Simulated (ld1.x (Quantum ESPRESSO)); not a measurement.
**Pseudopotential generation for zinc: PAW, PBE**

Do these settings give a usable potential? It is generated, then checked for transferability, scattering, ghosts and hardness.

The numbers are computed with ld1.x (Quantum ESPRESSO) 7.5 (PBE, scalar-relativistic, spin-unpolarised reference atom).

## 1. Starting point

The settings as typed:

```json
{
  "element": "zinc (Zn, Z = 30)",
  "type": "PAW",
  "frozen core": "[Ne]",
  "valence charge": "20",
  "reference configuration": "3s2 3p6 3d10 4s1 4p0 (charge +1)",
  "partial waves": "3s (bound): rcut 1.00, rcutus 1.20 bohr; 4s (bound): rcut 1.00, rcutus 1.20 bohr; 3p (bound): rcut 1.00, rcutus 1.25 bohr; 4p (bound, empty): rcut 1.00, rcutus 1.25 bohr; 3d (bound): rcut 1.10, rcutus 1.35 bohr; 3d channel at 2.95 Ry: rcut 1.10, rcutus 1.35 bohr",
  "local potential": "all-electron potential smoothed inside 1.00 bohr (lloc = -2)",
  "core correction": "Bessel-smoothed model core inside 1.10 bohr",
  "augmentation charge": "PSQ, radius 0.95 bohr"
}
```

An earlier all-electron run gives the scale for the radii.

All-electron outer shells of the reference configuration (PBE, scalar-relativistic, ld1.x):

| shell | level (eV) | outermost node (bohr) | outermost maximum (bohr) |
| --- | --- | --- | --- |
| 2s | -1167.84 | 0.07 | 0.19 |
| 2p | -1013.55 | – | 0.15 |
| 3s | -138.90 | 0.28 | 0.59 |
| 3p | -93.08 | 0.25 | 0.59 |
| 3d | -19.76 | – | 0.57 |
| 4s | -14.00 | 0.84 | 1.99 |
| 4p | -7.78 | 0.91 | 2.55 |

## 2. Generation

Zn.in

```
 &input
   title='Zn', zed=30., rel=1, dft='PBE', iswitch=3,
   config='[Ar] 3d10 4s1 4p0',
   nld=3, rlderiv=1.50, eminld=-12.0, emaxld=5.0, deld=0.04
 /
 &inputp
   pseudotype=3, lpaw=.true., tm=.true., lloc=-2, rcloc=1.00,
   nlcc=.true., new_core_ps=.true., rcore=1.10,
   which_augfun='PSQ', rmatch_augfun=0.95,
   file_pseudopw='Zn.UPF', file_wfcaegen='ae.wfc', file_wfcncgen='nc.wfc', file_beta='beta', file_chi='chi', file_wfcusgen='us.wfc'
 /
6
3S  1  0   2.00   0.00  1.00  1.20  0.0
4S  2  0   1.00   0.00  1.00  1.20  0.0
3P  2  1   6.00   0.00  1.00  1.25  0.0
4P  3  1   0.00   0.00  1.00  1.25  0.0
3D  3  2  10.00   0.00  1.10  1.35  0.0
3D  3  2   0.00   2.95  1.10  1.35  0.0
 &test
   configts(1)='3s2 3p6 3d10 4s1 4p0'
 /
```

Launch:

```bash
$ ld1.x < Zn.in > Zn.out
```

Output in Zn.out (without the banner and most projector matrices):

```text
     Program LD1 v.7.5
     --------------------------- All-electron run ----------------------------

     Zn
     scalar relativistic calculation

     atomic number is 30.00
     dft =PBE   lsd =0 sic =0 latt =0  beta=0.20 tr2=1.0E-14
     Exchange-correlation= PBE
                           (   1   4   3   4   0   0   0)
     mesh =1201 r(mesh) =  99.36527 a.u. xmin = -7.00 dx = 0.01250
     1 Ry =  13.60569312 eV, c = 137.03599908

     n l     nl                  e(Ry)          e(Ha)          e(eV)
     1 0     1S 1( 2.00)      -700.8427      -350.4213     -9535.4506
     2 0     2S 1( 2.00)       -85.8347       -42.9173     -1167.8400
     2 1     2P 1( 6.00)       -74.4948       -37.2474     -1013.5532
     3 0     3S 1( 2.00)       -10.2090        -5.1045      -138.8999
     3 1     3P 1( 6.00)        -6.8416        -3.4208       -93.0845
     3 2     3D 1(10.00)        -1.4523        -0.7262       -19.7601
     4 0     4S 1( 1.00)        -1.0288        -0.5144       -13.9976
     4 1     4P 1( 0.00)        -0.5716        -0.2858        -7.7776

     final scf error:  7.7E-15 reached in  33 iterations

     Etot =   -3591.314101 Ry,   -1795.657050 Ha,  -48862.317563 eV

     Ekin =    3648.525534 Ry,    1824.262767 Ha,   49640.718766 eV
     Encl =   -8633.944473 Ry,   -4316.972237 Ha, -117470.798947 eV
     Eh   =    1536.713277 Ry,     768.356639 Ha,   20908.049269 eV
     Exc  =    -142.608439 Ry,     -71.304219 Ha,   -1940.286651 eV

     normalization and overlap integrals

     s(1S/1S) =  1.000000  <r> =   0.0503  <r2> =    0.0034  r(max) =   0.0329
     s(2S/2S) =  1.000000  <r> =   0.2262  <r2> =    0.0604  r(max) =   0.1894
     s(2P/2P) =  1.000000  <r> =   0.1983  <r2> =    0.0482  r(max) =   0.1513
     s(3S/3S) =  1.000000  <r> =   0.6813  <r2> =    0.5366  r(max) =   0.5908
     s(3P/3P) =  1.000000  <r> =   0.7137  <r2> =    0.6021  r(max) =   0.5908
     s(3D/3D) =  1.000000  <r> =   0.8969  <r2> =    1.0766  r(max) =   0.5691
     s(4S/4S) =  1.000000  <r> =   2.4011  <r2> =    6.6447  r(max) =   1.9864
     s(4P/4P) =  1.000000  <r> =   3.1548  <r2> =   11.5875  r(max) =   2.5505

     ------------------------ End of All-electron run ------------------------

     --------------------- Generating PAW atomic setup --------------------

      Generating local potential from pseudized AE potential:
      Matching radius rcloc =   1.0000
      Enforcing V''(0)=0 (lloc=-2)

      Local pseudo, rcloc= 0.999 Estimated cut-off energy=    31.91 Ry

      Computing core charge for nlcc:

       r > 1.10 : true rho core
      Core charge pseudized with two Bessel functions
      Integrated core pseudo-charge :   0.00
      Wfc-us  3S rcutus= 1.190  Estimated cut-off energy=    38.68 Ry
      Wfc-us  4S rcutus= 1.190  Estimated cut-off energy=    79.56 Ry
      Wfc-us  3P rcutus= 1.251  Estimated cut-off energy=    54.32 Ry
      Wfc-us  4P rcutus= 1.251  Estimated cut-off energy=   102.61 Ry
      Wfc-us  3D rcutus= 1.348  Estimated cut-off energy=    64.20 Ry
      Wfc-us  3D rcutus= 1.348  Estimated cut-off energy=   119.42 Ry

     Required augmentation: PSQ   radius:    0.950000

     Q pseudized with Bessel functions
     Expected ecutrho=     461.7378 due to l1=  2   l2=  2

     Estimated PAW energy = -549.134513 Ryd

     The PAW screened D coefficients
     0.28336     1.97234     0.00000     0.00000     0.00000     0.00000
     1.97234     0.52376     0.00000     0.00000     0.00000     0.00000
     0.00000     0.00000    -5.13968    -0.50325     0.00000     0.00000
     0.00000     0.00000    -0.50325    -0.83568     0.00000     0.00000
     0.00000     0.00000     0.00000     0.00000    -2.39355    -2.05697
     0.00000     0.00000     0.00000     0.00000    -2.05697   -12.36136

     The PAW descreened D coefficients (US)
    -2.58566    -1.78924     0.00000     0.00000     0.00000     0.00000
    -1.78924    -2.10777     0.00000     0.00000     0.00000     0.00000
     0.00000     0.00000     0.64307    -1.35311     0.00000     0.00000
     0.00000     0.00000    -1.35311    -3.35490     0.00000     0.00000
     0.00000     0.00000     0.00000     0.00000     4.80676    -0.36751
     0.00000     0.00000     0.00000     0.00000    -0.36751   -16.15460

     ------------------- End of pseudopotential generation -------------------

     [... the all-electron block is printed once more ...]


     Computing logarithmic derivative in   1.49941
     Computing logarithmic derivative in   1.49941
     Computing the partial wave expansion
     R is outside the sphere for l=    0 j= 0.00
     R is outside the sphere for l=    0 j= 0.00
     R is outside the sphere for l=    1 j= 0.00
     R is outside the sphere for l=    1 j= 0.00
     R is outside the sphere for l=    2 j= 0.00
     R is outside the sphere for l=    2 j= 0.00

     ---------------------- Testing the pseudopotential ----------------------

     Zn
     scalar relativistic calculation

     atomic number is 30.00   valence charge is 20.00
     dft = SLA  PW   PBX  PBC   lsd =0 sic =0 latt =0  beta=0.20 tr2=1.0E-14
     mesh =1201 r(mesh) =  99.36527 xmin = -7.00 dx = 0.01250

     n l     nl             e AE (Ry)        e PS (Ry)    De AE-PS (Ry)
     1 0     3S   1( 2.00)      -10.20896      -10.20892       -0.00003
     2 1     3P   1( 6.00)       -6.84159       -6.84156       -0.00003
     3 2     3D   1(10.00)       -1.45234       -1.45232       -0.00002
     2 0     4S   1( 1.00)       -1.02881       -1.02880       -0.00001
     3 1     4P   1( 0.00)       -0.57164       -0.57163       -0.00001

     eps = 5.3E-16  iter =  6

     Etot =   -3591.314101 Ry,   -1795.657050 Ha,  -48862.317563 eV
     Etotps =  -549.134507 Ry,    -274.567254 Ha,   -7471.355589 eV

     Ekin =     501.709876 Ry,     250.854938 Ha,    6826.110610 eV
     Encl =   -1297.124399 Ry,    -648.562199 Ha,  -17648.276511 eV
     Ehrt =     388.888546 Ry,     194.444273 Ha,    5291.098217 eV
     Ecxc =    -142.608531 Ry,     -71.304265 Ha,   -1940.287906 eV
     (Ecc =      -0.000474 Ry,      -0.000237 Ha,      -0.006453 eV)

     ---------------------- End of pseudopotential test ----------------------
```

It took 1.5 s on 1 thread of Neoverse-V2, shared host. This counts the later configuration tests of the new file too.

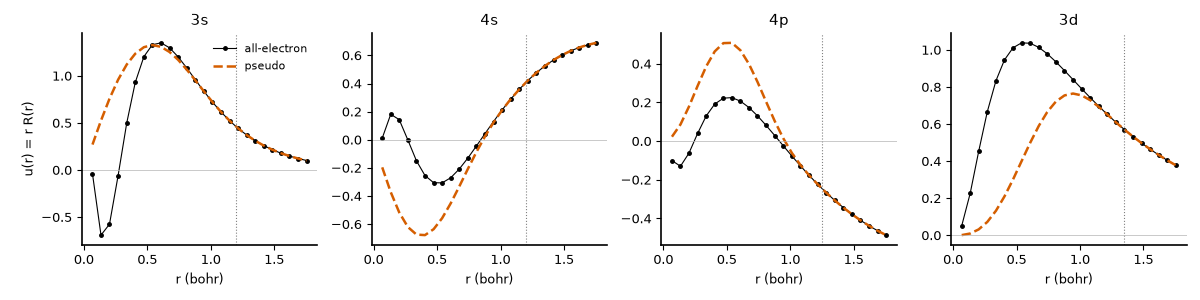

All-electron and pseudo partial waves (3s, 4s, 4p, 3d), with the matching radii dotted. The curves join 26 sampled radii, too few to resolve the innermost nodes.

## 3. Testing the new file in other configurations

Zn.test.in

```
 &input
   title='Zn', zed=30., rel=1, dft='PBE', iswitch=2,
   config='[Ar] 3d10 4s1 4p0'
 /
 &test
   file_pseudo='Zn.UPF', nconf=8,
   configts(1)='3s2 3p6 3d10 4s1 4p0',
   configts(2)='3s2 3p6 3d10 4s2 4p0',
   configts(3)='3s2 3p6 3d10 4s0 4p0',
   configts(4)='3s2 3p6 3d9 4s0 4p0',
   configts(5)='3s2 3p6 3d8 4s0 4p0',
   configts(6)='3s2 3p6 3d10 4s0 4p2',
   configts(7)='3s2 3p5 3d10 4s2 4p0',
   configts(8)='3s2 3p6 3d10 4s1.5 4p0'
 /
```

Launch:

```bash
$ ld1.x < Zn.test.in > Zn.test.out
```

Zn.test.out, the pseudopotential blocks, each with the warnings that came before it:

```text
     ---------------------- Testing the pseudopotential ----------------------

     Zn
     scalar relativistic calculation

     atomic number is 30.00   valence charge is 20.00
     dft =SLA  PW   PBX  PBC   lsd =0 sic =0 latt =0  beta=0.20 tr2=1.0E-14
     mesh =1201 r(mesh) =  99.36527 xmin = -7.00 dx = 0.01250

     n l     nl             e AE (Ry)        e PS (Ry)    De AE-PS (Ry)
     1 0     3S   1( 2.00)      -10.20896      -10.20892       -0.00003
     2 1     3P   1( 6.00)       -6.84159       -6.84156       -0.00003
     3 2     3D   1(10.00)       -1.45234       -1.45232       -0.00002
     2 0     4S   1( 1.00)       -1.02881       -1.02880       -0.00001
     3 1     4P   1( 0.00)       -0.57164       -0.57163       -0.00001

     eps = 5.1E-16  iter =  6

     Etot =   -3591.314101 Ry,   -1795.657050 Ha,  -48862.317563 eV
     Etotps =  -549.134507 Ry,    -274.567254 Ha,   -7471.355589 eV

     Ekin =     501.709876 Ry,     250.854938 Ha,    6826.110610 eV
     Encl =   -1297.124399 Ry,    -648.562199 Ha,  -17648.276511 eV
     Ehrt =     388.888546 Ry,     194.444273 Ha,    5291.098217 eV
     Ecxc =    -142.608531 Ry,     -71.304265 Ha,   -1940.287906 eV
     (Ecc =      -0.000474 Ry,      -0.000237 Ha,      -0.006453 eV)

     ---------------------- End of pseudopotential test ----------------------

     ---------------------- Testing the pseudopotential ----------------------

     Zn
     [...]
     n l     nl             e AE (Ry)        e PS (Ry)    De AE-PS (Ry)
     1 0     3S   1( 2.00)       -9.49837       -9.49844        0.00006
     2 1     3P   1( 6.00)       -6.12995       -6.12999        0.00004
     3 2     3D   1(10.00)       -0.74529       -0.74535        0.00006
     2 0     4S   1( 2.00)       -0.43941       -0.43938       -0.00002
     3 1     4P   1( 0.00)       -0.08200       -0.08201        0.00001

     eps = 8.6E-15  iter = 10

     Etot =   -3592.040867 Ry,   -1796.020433 Ha,  -48872.205716 eV
     Etotps =  -549.861330 Ry,    -274.930665 Ha,   -7481.244518 eV
     dEtot_ae =      -0.726766 Ry
     dEtot_ps =      -0.726823 Ry,   Delta E=       0.000057 Ry

     [...]
     ---------------------- End of pseudopotential test ----------------------

     ---------------------- Testing the pseudopotential ----------------------

     Zn
     [...]
     n l     nl             e AE (Ry)        e PS (Ry)    De AE-PS (Ry)
     1 0     3S   1( 2.00)      -11.03312      -11.03299       -0.00013
     2 1     3P   1( 6.00)       -7.66650       -7.66642       -0.00007
     3 2     3D   1(10.00)       -2.26787       -2.26777       -0.00010
     2 0     4S   1( 0.00)       -1.69262       -1.69270        0.00008
     3 1     4P   1( 0.00)       -1.15083       -1.15077       -0.00006

     eps = 2.1E-15  iter =  8

     Etot =   -3589.958585 Ry,   -1794.979293 Ha,  -48843.874834 eV
     Etotps =  -547.778829 Ry,    -273.889414 Ha,   -7452.910646 eV
     dEtot_ae =       1.355516 Ry
     dEtot_ps =       1.355678 Ry,   Delta E=      -0.000163 Ry

     [...]
     ---------------------- End of pseudopotential test ----------------------

     ---------------------- Testing the pseudopotential ----------------------

     Zn
     [...]
     n l     nl             e AE (Ry)        e PS (Ry)    De AE-PS (Ry)
     1 0     3S   1( 2.00)      -12.57409      -12.57414        0.00006
     2 1     3P   1( 6.00)       -9.19206       -9.19210        0.00004
     3 2     3D   1( 9.00)       -3.72772       -3.72777        0.00006
     2 0     4S   1( 0.00)       -2.61361       -2.61364        0.00003
     3 1     4P   1( 0.00)       -1.95828       -1.95794       -0.00034

     eps = 7.9E-15  iter = 12

     Etot =   -3586.979404 Ry,   -1793.489702 Ha,  -48803.341013 eV
     Etotps =  -544.799514 Ry,    -272.399757 Ha,   -7412.375005 eV
     dEtot_ae =       4.334696 Ry
     dEtot_ps =       4.334993 Ry,   Delta E=      -0.000296 Ry

     [...]
     ---------------------- End of pseudopotential test ----------------------

     BEWARE! Errors in PS-KS equations
     Warning: n=1, l=0 expected 0 nodes, found 1
     Warning: n=2, l=0 expected 1 nodes, found 4
     Warning: n=2, l=1 expected 0 nodes, found 1
     ---------------------- Testing the pseudopotential ----------------------

     Zn
     [...]
     n l     nl             e AE (Ry)        e PS (Ry)    De AE-PS (Ry)
     1 0     3S   1( 2.00)      -14.31628      -14.31628        0.00000
     2 1     3P   1( 6.00)      -10.91508      -10.91508        0.00000
     3 2     3D   1( 8.00)       -5.39104       -5.39104        0.00000
     2 0     4S   1( 0.00)       -3.64200       -3.64200        0.00000
     3 1     4P   1( 0.00)       -2.88474       -2.88474        0.00000

     eps = 4.4E-29  iter =  3

     Etot =   -3582.436132 Ry,   -1791.218066 Ha,  -48741.526649 eV
     Etotps =  -231.749489 Ry,    -115.874744 Ha,   -3153.112428 eV
     dEtot_ae =       8.877968 Ry
     dEtot_ps =     317.385018 Ry,   Delta E=    -308.507050 Ry

     [...]
     ---------------------- End of pseudopotential test ----------------------

     ---------------------- Testing the pseudopotential ----------------------

     Zn
     [...]
     n l     nl             e AE (Ry)        e PS (Ry)    De AE-PS (Ry)
     1 0     3S   1( 2.00)       -9.80112       -9.80083       -0.00029
     2 1     3P   1( 6.00)       -6.43349       -6.43318       -0.00031
     3 2     3D   1(10.00)       -1.04121       -1.04093       -0.00028
     2 0     4S   1( 0.00)       -0.62419       -0.62408       -0.00011
     3 1     4P   1( 2.00)       -0.21038       -0.21040        0.00002

     eps = 3.9E-15  iter = 14

     Etot =   -3591.264871 Ry,   -1795.632436 Ha,  -48861.647761 eV
     Etotps =  -549.085369 Ry,    -274.542685 Ha,   -7470.687029 eV
     dEtot_ae =       0.049230 Ry
     dEtot_ps =       0.049138 Ry,   Delta E=       0.000091 Ry

     [...]
     ---------------------- End of pseudopotential test ----------------------

     ---------------------- Testing the pseudopotential ----------------------

     Zn
     [...]
     n l     nl             e AE (Ry)        e PS (Ry)    De AE-PS (Ry)
     1 0     3S   1( 2.00)      -10.83255      -10.83327        0.00072
     2 1     3P   1( 5.00)       -7.45107       -7.45189        0.00083
     3 2     3D   1(10.00)       -1.99155       -1.99162        0.00007
     2 0     4S   1( 2.00)       -1.17481       -1.17467       -0.00015
     3 1     4P   1( 0.00)       -0.66241       -0.66244        0.00003

     eps = 1.9E-15  iter = 13

     Etot =   -3585.276624 Ry,   -1792.638312 Ha,  -48780.173503 eV
     Etotps =  -543.094019 Ry,    -271.547010 Ha,   -7389.170565 eV
     dEtot_ae =       6.037477 Ry
     dEtot_ps =       6.040488 Ry,   Delta E=      -0.003011 Ry

     [...]
     ---------------------- End of pseudopotential test ----------------------

     ---------------------- Testing the pseudopotential ----------------------

     Zn
     [...]
     n l     nl             e AE (Ry)        e PS (Ry)    De AE-PS (Ry)
     1 0     3S   1( 2.00)       -9.83764       -9.83766        0.00002
     2 1     3P   1( 6.00)       -6.46974       -6.46975        0.00001
     3 2     3D   1(10.00)       -1.08333       -1.08336        0.00002
     2 0     4S   1( 1.50)       -0.72323       -0.72321       -0.00002
     3 1     4P   1( 0.00)       -0.31180       -0.31180        0.00000

     eps = 5.9E-16  iter =  9

     Etot =   -3591.751244 Ry,   -1795.875622 Ha,  -48868.265197 eV
     Etotps =  -549.571688 Ry,    -274.785844 Ha,   -7477.303743 eV
     dEtot_ae =      -0.437143 Ry
     dEtot_ps =      -0.437181 Ry,   Delta E=       0.000038 Ry

     [...]
     ---------------------- End of pseudopotential test ----------------------
```

1 test gave no usable energy difference (3s2 3p6 3d8 4s0 4p0).

Energies count from the reference configuration 3s2 3p6 3d10 4s1 4p0; the error is all-electron less pseudo.

```csv
valence configuration,charge,ΔE all-electron (eV),error AE − PS (meV)
3s2 3p6 3d10 4s2 4p0,0,-9.888,+0.8
3s2 3p6 3d10 4s0 4p0,+2,18.443,-2.2
3s2 3p6 3d9 4s0 4p0,+3,58.977,-4.0
3s2 3p6 3d10 4s0 4p2,0,0.670,+1.2
3s2 3p5 3d10 4s2 4p0,+1,82.144,-41
3s2 3p6 3d10 4s1.5 4p0,+0.5,-5.948,+0.5
```

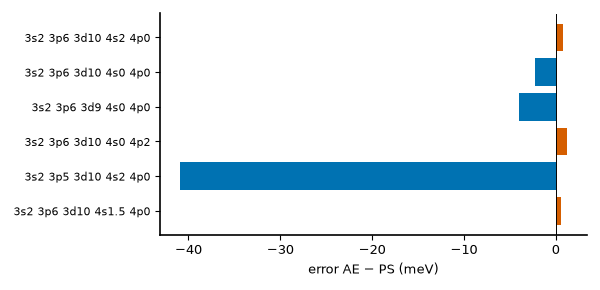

Error of the potential in each test configuration.

## 4. Does it scatter like the atom?

Taken from the files of the generation run. The phase is arctan(r·u′/u) with u = r·R, unwrapped, with energies in Ry. A pole is an energy at which the radial function vanishes at the test radius. The pseudo phase is shifted by a multiple of π to meet the all-electron one at the reference energy. Levels narrower than the energy grid can be missing from the poles. Left out: s, where the overlap operator is not positive , so their phases aren't trusted. The last column is the largest difference on the grid between −1 and +1 Ry.

| channel | radius (bohr) | reference (Ry) | poles AE | poles PS | window around the reference with phases within 0.05 rad (Ry) | largest difference near zero (rad) |
| --- | --- | --- | --- | --- | --- | --- |
| p | 1.50 | -0.57 | -6.45 | -6.45 | the whole range | 0.001 |
| d | 1.50 | -1.45 | -0.61 | -0.61 | the whole range | 0.000 |

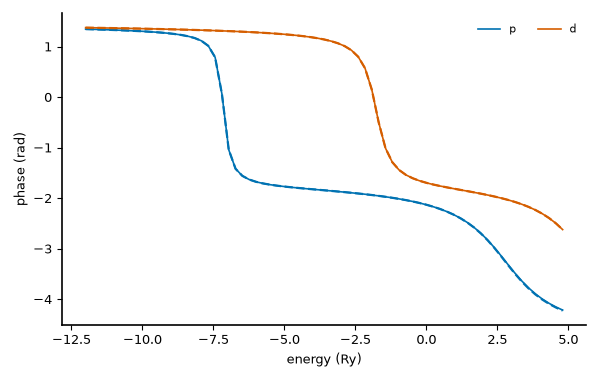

Phases by channel: all-electron solid, pseudo dashed.

## 5. Plane-wave convergence, by spherical Bessel functions

This step uses the generator's waves and projectors in a separate script. Basis: spherical Bessel functions vanishing at 20 bohr, q² up to the cutoff; potential fixed at the reference.

No cutoffs are read. The overlap operator is not positive in s (lowest eigenvalue -0.084), so the test is not defined there. The ghost test is not conclusive.

## 6. What came out

| quantity | value |
| --- | --- |
| cutoffs | not determined |
| bound ghosts | not determined |
| largest test error (AE − PS) | -41 meV, for 3s2 3p5 3d10 4s2 4p0 (1 test unsolved) |
| largest phase difference near zero energy, channels read | 0.001 rad |
| lowest eigenvalue of the overlap (Bessel basis) | -0.084 (s) |
| density cutoff estimated by the generator | 462 Ry |

In words: The overlap operator is not positive definite in s, so a plane-wave run would break down once the basis is large enough. The worst unpolarised test, 3s2 3p5 3d10 4s2 4p0, is off by 41 meV on 82.1 eV; by total energies transferability rates as fair where solved. That test lies far up in energy; among those under 40 eV, nearer to bonding, the largest error is 2.2 meV. Of the tests 1 gave no usable energy difference, which is a warning in itself. No cutoffs are read. Ghosts could not be judged. Near zero energy the phases of the channels with partial waves that could be evaluated agree within 0.001 rad. These are tests on the free atom; a crystal test is still owed.
